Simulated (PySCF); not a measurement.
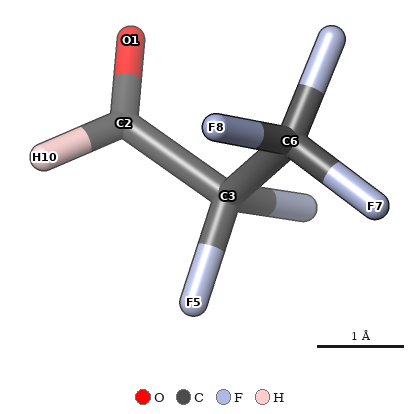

Fig. 1: The structure (stick view, seen at a tilt; atoms are numbered from 1 in the order of the input). Bond lengths as drawn: C–C 1.55 to 1.56 Å, C–F 1.33 to 1.35 Å, C–H 1.10 Å and C–O 1.18 Å.

C$_{3}$HF$_{5}$O: NMR shielding calculation

The run: NMR shielding calculation of C$_{3}$HF$_{5}$O, SMILES O=CC(F)(F)C(F)(F)F. Method and program: GIAO PBE0/6-31++G** NMR shielding, non-relativistic, gas phase (PySCF 2.14.0).

Some settings of this run were made unusual or wrong on purpose. The geometry comes from this level: GFN2-xTB. Figures and captions count atoms from 1; the log counts them from 0 in places.

Output
```
start from random orthonormal orbitals
final grid: 108224 points
cycle   1  E = -628.6372546378  dE = -3.919e+02  |g| = 1.153e+01  |ddm| = 5.784e+03
cycle   2  E = -316.9378974398  dE =  3.117e+02  |g| = 2.128e+01  |ddm| = 1.448e+03
cycle   3  E = -665.6826697089  dE = -3.487e+02  |g| = 9.415e+00  |ddm| = 1.072e+03
cycle   4  E = -664.6391752801  dE =  1.043e+00  |g| = 8.235e+00  |ddm| = 4.805e+02
cycle   5  E = -687.7850245280  dE = -2.315e+01  |g| = 2.253e+00  |ddm| = 2.012e+01
cycle   6  E = -684.5910574985  dE =  3.194e+00  |g| = 3.783e+00  |ddm| = 6.014e+00
cycle   7  E = -688.6180072987  dE = -4.027e+00  |g| = 5.884e-01  |ddm| = 5.235e+00
cycle   8  E = -688.6275509800  dE = -9.544e-03  |g| = 5.575e-01  |ddm| = 9.333e-01
cycle   9  E = -688.6823991522  dE = -5.485e-02  |g| = 9.199e-02  |ddm| = 4.751e-01
cycle  10  E = -688.6838516199  dE = -1.452e-03  |g| = 4.011e-02  |ddm| = 1.110e-01
cycle  11  E = -688.6841240186  dE = -2.724e-04  |g| = 1.499e-02  |ddm| = 3.725e-02
cycle  12  E = -688.6841627905  dE = -3.877e-05  |g| = 2.131e-03  |ddm| = 1.476e-02
cycle  13  E = -688.6841633710  dE = -5.805e-07  |g| = 1.164e-03  |ddm| = 2.671e-03
cycle  14  E = -688.6841636001  dE = -2.290e-07  |g| = 2.145e-04  |ddm| = 9.798e-04
cycle  15  E = -688.6841636080  dE = -7.961e-09  |g| = 5.096e-05  |ddm| = 3.037e-04
cycle  16  E = -688.6841636084  dE = -4.075e-10  |g| = 2.508e-05  |ddm| = 6.328e-05
converged SCF energy = -688.6841636084

GIAO shielding tensors (ppm)
atom      isotropic    diamagn.    paramagn.     s11        s22        s33       span
  0 O     -331.155     388.538    -719.693   -968.811   -413.735    389.079   1357.890
  1 C       13.979     254.425    -240.445    -65.286      7.992     99.233    164.519
  2 C       87.278     248.887    -161.609     65.790     90.220    105.823     40.033
  3 F      317.804     465.386    -147.581    232.092    350.767    370.554    138.463
  4 F      328.215     466.607    -138.392    228.478    373.949    382.217    153.739
  5 C       74.758     244.652    -169.893     63.712     78.539     82.024     18.312
  6 F      279.361     467.107    -187.747    210.827    271.746    355.509    144.682
  7 F      273.889     469.432    -195.543    200.125    271.182    350.358    150.233
  8 F      275.317     469.936    -194.620    203.735    278.684    343.531    139.795
  9 H       21.696      26.550      -4.854     19.412     21.143     24.532      5.120
```

The run was set up as follows.

Input file
```
{"job": {"kind": "nmr", "xc": "PBE0", "basis": "6-31++G**", "pop": true, "scf": {"guess": "random", "max_cycle": 79}}, "charge": 0, "multiplicity": 1}
O      2.206779    -0.501360    -0.069781
C      1.348075     0.015285     0.562402
C      0.073151     0.623644    -0.072748
F      0.341304     1.269293    -1.223069
F     -0.484253     1.520777     0.770171
C     -0.970218    -0.497708    -0.357237
F     -2.113678    -0.009984    -0.816635
F     -1.231492    -1.167898     0.768992
F     -0.500057    -1.366328    -1.244868
H      1.339271     0.118933     1.660245
```

The first line tells a small driver script what to run in PySCF; the rest is the geometry in Å.

Launched with:
```bash
OMP_NUM_THREADS=1 python <driver script> task.json out
```

What the run reported

| quantity | value |
| --- | --- |
| outcome | converged |
| total energy | −688.684164 hartree |
| HOMO | −8.87 eV |
| LUMO | −2.48 eV |
| dipole moment | 1.75 D |
| isotropic shielding, O | −331.2 ppm |
| isotropic shielding, C | 14.0 to 87.3 ppm |
| isotropic shielding, F | 273.9 to 328.2 ppm |
| isotropic shielding, H | 21.7 ppm |
| hardware | 1 CPU thread, shared host |
| wall time | 24 s |
| peak memory | 0.75 GiB |

Some settings of this run were drawn to be unusual or wrong. It converged; results that depend on the unusual settings are not reference values.

Hardware used: one thread of Arm Neoverse V1. The machine was shared with other jobs.
